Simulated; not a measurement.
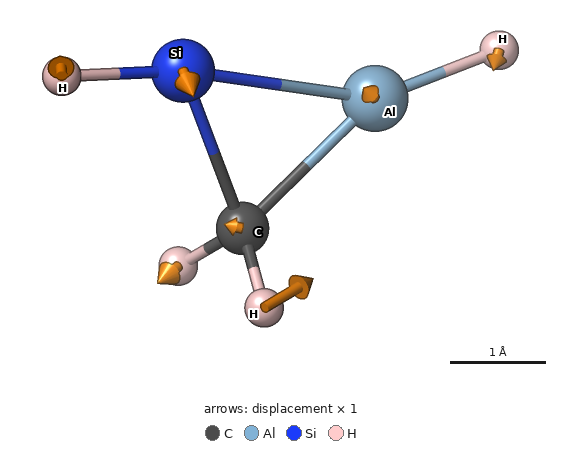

A relaxation of CH$_{4}$AlSi (charge +1). The starting structure is drawn; orange arrows show the displacements, at their true length. The two geometries are superimposed by the best rigid fit.

The picture is a ball-and-stick view, seen from a free direction.

Level of theory: RKS PBE0-D4/def2-TZVP. Settings: force threshold 0.005 eV/Å; at most 200 steps.

Question: Atoms of which element are displaced furthest, and by how much?

Answer: Hydrogen: up to 0.80 Å, against 0.41 Å for silicon.

Question: What happened in the run?

Answer: After 14 accepted moves (16 points after the start) the energy has fallen by 11.9 kcal/mol. Largest force component: 1.9 eV/Å at the start, 0.0015 eV/Å at the end. The line search rejected the trial steps at points 10, 12 of the run, counted from 0. An H atom moves most after the best rigid fit: 0.80 Å. By element the largest moves are H 0.80 Å, Si 0.41 Å, Al 0.24 Å, C 0.21 Å. Some distances before and after: C–Si 1.995 → 1.789 Å, Al–Si 2.453 → 2.312 Å, Al–C 2.003 → 2.082 Å, C–H 1.094 → 1.117 Å. Bond angles that change, for instance: Al–C–H 120.9° → 76.4°, Al–Si–H 170.5° → 141.0°, Al–C–H 121.6° → 141.2°. The run took about 50 core-seconds on a shared host.

Hardware used: 2 threads of Intel Xeon at 2.3 GHz. The machine was shared, and the program was a development build.
